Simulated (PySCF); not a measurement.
## Electronic structure of C$_{2}$H$_{10}$SSi$_{2}$ (SMILES CC[SiH2]S[SiH3]) in real space

```xyz
15

C    -2.7492   -0.3938   -0.2869
C    -1.6245    0.2787    0.4893
Si    0.0838   -0.1575   -0.1970
S     1.5084    0.8875    1.0332
Si    3.3924    0.3365    0.1817
H    -3.7202   -0.1267    0.1264
H    -2.7297   -0.0909   -1.3310
H    -2.6496   -1.4759   -0.2493
H    -1.7665    1.3607    0.4643
H    -1.6846   -0.0129    1.5396
H     0.2627    0.2936   -1.5771
H     0.3730   -1.5885   -0.1044
H     4.3517    1.0388    1.0136
H     3.5288   -1.1125    0.2578
H     3.4191    0.7706   -1.2095
```

Geometry: GFN2-xTB.

The calculation used PBE0/pcSseg-1, SCF density, gas phase, non-relativistic (PySCF).

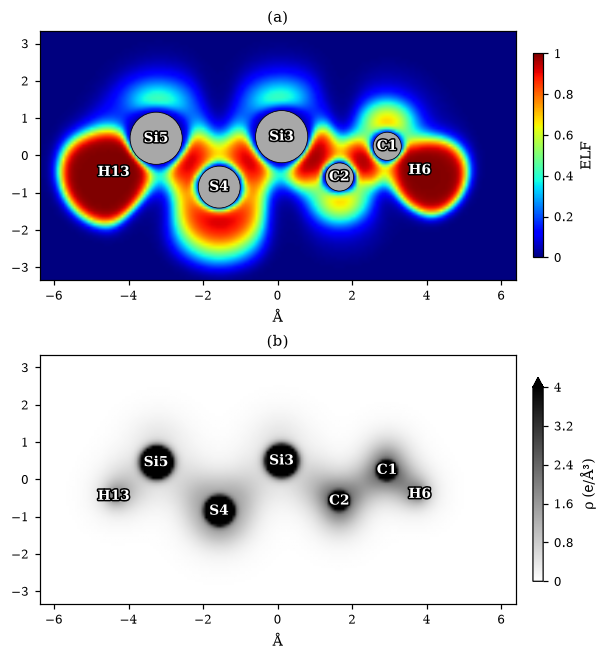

Figure 1. (a) electron localisation function; (b) electron density on the plane of atoms C2, C1 and H6. Grey discs cover the atomic cores in the ELF map.

Question: Describe what can be read from this map.

Answer: The plane passes through C, Si, S and H nuclei.
C–C (1.52 Å): the density is about 1.6 e/Å³ at the midpoint; the ELF peaks at about 0.95 between the atoms (localised, covalent bonding).
C–Si (1.89 Å): ρ is about 0.94 e/Å³ halfway; the ELF peaks at about 0.95 between the atoms (localised, covalent bonding).
Si–S (2.14 Å): ρ at the midpoint is about 0.82 e/Å³; the ELF peaks at about 0.90 between the atoms; a shared electron pair.
C–H (1.09 Å): ρ at the midpoint is about 2 e/Å³; the ELF climbs to about 1 towards the hydrogen, as it does in any bond to H (an ordinary covalent bond to hydrogen).
Si–H (1.45 Å): ρ is about 0.83 e/Å³ halfway; the ELF climbs to about 1 towards the hydrogen.
The ELF also peaks beside S4, away from the bonds: lone-pair regions.

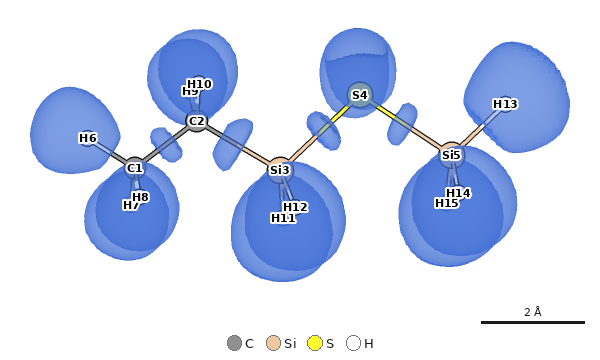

Figure 2. Isosurface of the ELF at 0.85 (blue), seen across its widest extent. Only the valence region is drawn (cores and ρ < 0.01 e/Å³ removed).

Question: Describe the localisation domains.

Answer: At this value the surface marks out one region between bonded C–C atoms (shared pairs), one region between bonded C–Si atoms (shared pairs), two regions between bonded S–Si atoms (shared pairs), ten regions around hydrogen nuclei and one region wrapped around S (its lone pairs, merged into a ring or cap).

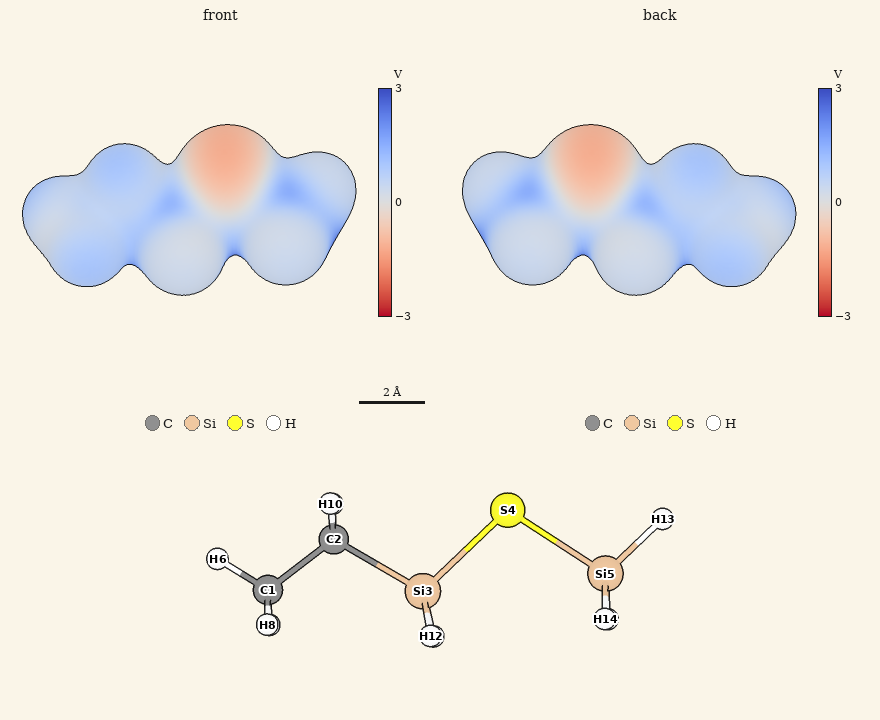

Figure 3. The electrostatic potential painted on the density surface at 0.004 e/bohr³, seen from the front and from behind; red is negative and blue positive. The bare structure is drawn below in the same view.

Question: Which sites attract a positive test charge, and which a negative one?

Answer: A positive charge is drawn to the negative regions and a negative charge to the positive ones. The most negative region (about −1.1 V) lies over S4, the most positive (about +2.2 V) over Si3 and Si5.

Question: How polar is the molecule by this calculation?

Answer: Its dipole moment is 1.43 D.

Cost: the PBE0/pcSseg-1 NMR shielding run behind this (15 atoms in its input) took 58 s on one thread of Intel Xeon at 2.5 GHz, with a peak memory of 0.72 GiB. The host was shared with other jobs, which can slow a run.
